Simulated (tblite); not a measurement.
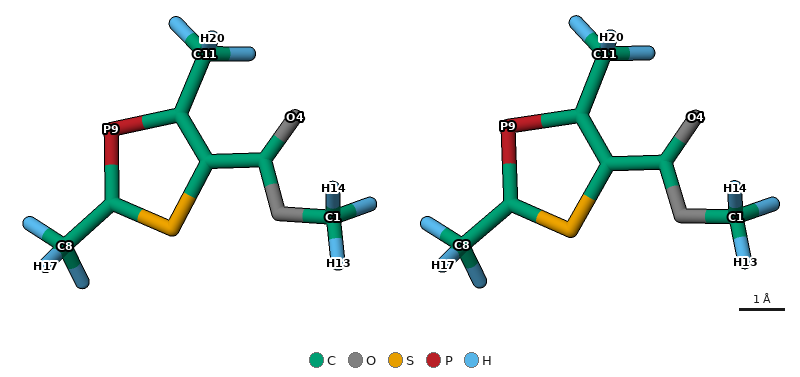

Two geometries of C7H9O2PS, drawn at one scale. One is the start of a relaxation, the other its converged end. Style: stick. Shown at a tilt.

Level of theory: GFN2-xTB geometry optimisation, gas phase (tblite 0.8.0). 

Q: Which geometry has the lower energy?

A: The left one is the relaxed one. The largest move after the best rigid fit is that of an H atom, 0.17 Å. Largest moves by element: H 0.17 Å, P 0.12 Å, O 0.09 Å, C 0.07 Å, S 0.05 Å. Some distances before and after: C–P 1.823 → 1.719 Å, C–P 1.865 → 1.774 Å, C–O 1.241 → 1.208 Å, C–C 1.400 → 1.371 Å. Bond angles that change, for instance: C–P–C 88.9° → 93.8°, P–C–C 116.0° → 120.6°, H–C–H 107.3° → 110.7°. After 50 geometry steps the energy has fallen by 0.411 eV.

Cost: the GFN2-xTB geometry optimisation behind this (20 atoms in its input) took 0.53 s on one thread of Arm Neoverse V1, with a peak memory of 0.18 GiB. The host was shared, so the time is rough.
